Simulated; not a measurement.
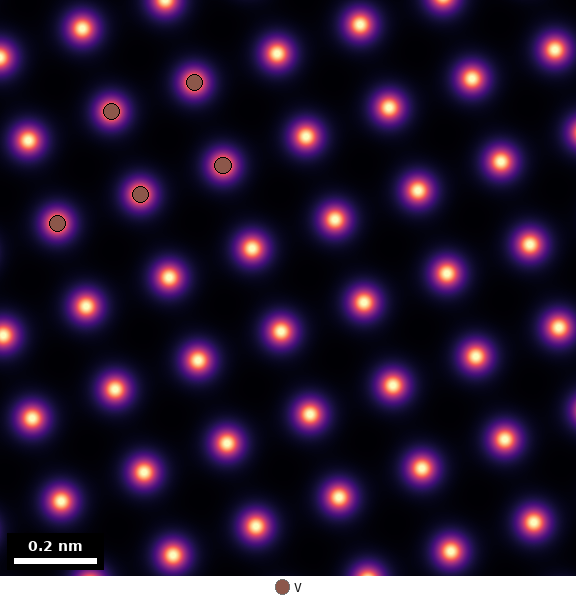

Projected-potential map of V (Im-3m, No. 229) along [001]. Computed as the sum of neutral-atom potentials (tabulated electron scattering factors, B = 0.5 Å²) projected along the beam and smoothed by 0.25 Å; brighter is more positive. Model: the input geometry of a calculation.

Coloured dots in one corner mark the columns of the model.

Interpret the image.

Answer. The columns repeat on a square net with a repeat of 2.14 Å (plane group p4mm). All columns are alike (V). The shortest distance between visible columns is 2.14 Å in projection. Along the beam the structure repeats every 3.02 Å (by the cell; the image doesn't show it).

Cost: the PBEsol single point behind this took 7.5 s of wall time on 4 threads (processor not recorded). The program was a development build.
